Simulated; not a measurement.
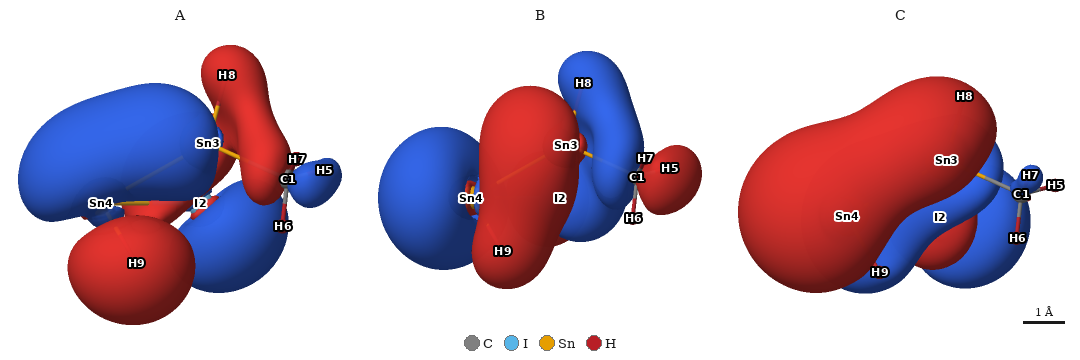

*CH$_{5}$ISn$_{2}$. Three frontier orbitals at ±0.05 Å⁻³ᐟ² (blue and red are the two phases), in no order.*

Geometry: PBE-D3(BJ)/def2-SVP; core potentials replace the inner electrons of I and Sn.

All numbers below come from isolated molecule in a Gaussian basis; Kohn-Sham density functional theory, functional PBE0.

```yaml
atoms:
  - { symbol: C, position_ang: [-1.5941, 0.1425, 0.9192] }
  - { symbol: I, position_ang: [1.1477, -1.7484, -1.2729] }
  - { symbol: Sn, position_ang: [0.2289, -0.9681, 1.4049] }
  - { symbol: Sn, position_ang: [2.9546, -0.3012, 0.7086] }
  - { symbol: H, position_ang: [-2.2924, -0.5158, 0.3690] }
  - { symbol: H, position_ang: [-1.3282, 1.0216, 0.3037] }
  - { symbol: H, position_ang: [-2.0694, 0.4784, 1.8624] }
  - { symbol: H, position_ang: [-0.3225, -2.5393, 1.9613] }
  - { symbol: H, position_ang: [2.2268, 1.2495, 0.1347] }
```

Which picture is the HOMO−1, the HOMO and the LUMO?

A is the HOMO−1 (−7.04 eV). It lies mainly on I2 (about 35 %), Sn4 (about 30 %), H9 (about 15 %) and Sn3 (about 15 %). B is the HOMO (−6.54 eV). By Hirshfeld shares it lies mainly on Sn4 (about 45 %), Sn3 (about 30 %), I2 (about 10 %) and C1 (about 5 %). C is the LUMO (−2.01 eV). Its weight (Hirshfeld) is mainly on Sn4 (about 50 %), I2 (about 25 %) and Sn3 (about 20 %).

What is the HOMO–LUMO gap?

4.53 eV between the orbital energies.

The run behind this (9 atoms in its input) needed 20 s of wall time on 2 threads of Arm Neoverse V1. Command: `dft run input.yaml --threads 2 --pin off --max-ram 4350MiB --events-out events.jsonl --progress --plain --runs-dir runs`. The host was shared with other jobs. The program was a development build.
